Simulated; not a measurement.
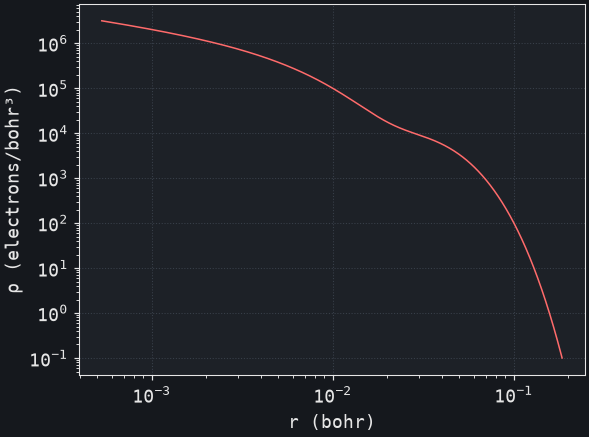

The americium ion Am⁸⁷⁺ in the configuration [He] 2s2 2p4 (high spin). Computed with the in-house radial solver: scalar-relativistic Kohn-Sham, LDA (Slater exchange, Perdew-Wang correlation), spin-polarised, spherical densities, point nucleus.

The plot shows the electron density ρ(r) on a logarithmic scale.

> Describe it and give its main numbers.

The density falls from 3.2×10⁶ electrons/bohr³ at the inner end (r = 0.00053 bohr) to 0.001 at r = 0.239 bohr, a common measure of the size of an atom or ion. The steps in the slope mark the shells; the radial density has its minima at 0.021 bohr.

Cost: the run behind this needed 0.07 s (wall time) on one thread (processor not recorded).
